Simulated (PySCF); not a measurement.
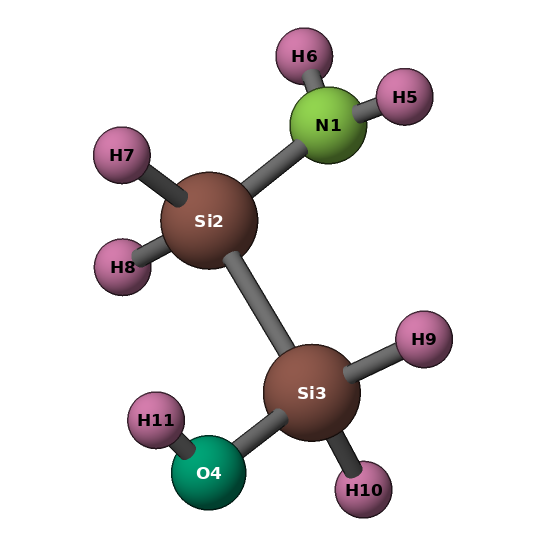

The computed structure is the end point of a PBE0-D3(BJ)/def2-SVP optimisation. No frequency run is at hand to confirm it as a minimum. Level of theory: GIAO LDA/pcSseg-2 NMR shielding, non-relativistic, gas phase (PySCF 2.14.0). Principal shieldings σ11 ≤ σ22 ≤ σ33, span Ω = σ33 − σ11, skew κ = 3(σiso − σ22)/Ω.

Give the shielding tensors of the O atoms.

```
atom    σ11    σ22    σ33   σiso     Ω     κ
  O4  278.2  323.8  375.2  325.7  97.0  0.06
```

Shieldings and span in ppm.

The LDA/pcSseg-2 NMR shielding run behind this (11 atoms in its input) took 30 s on one thread of Arm Neoverse V1, with a peak memory of 0.76 GiB. The host was shared with other jobs.
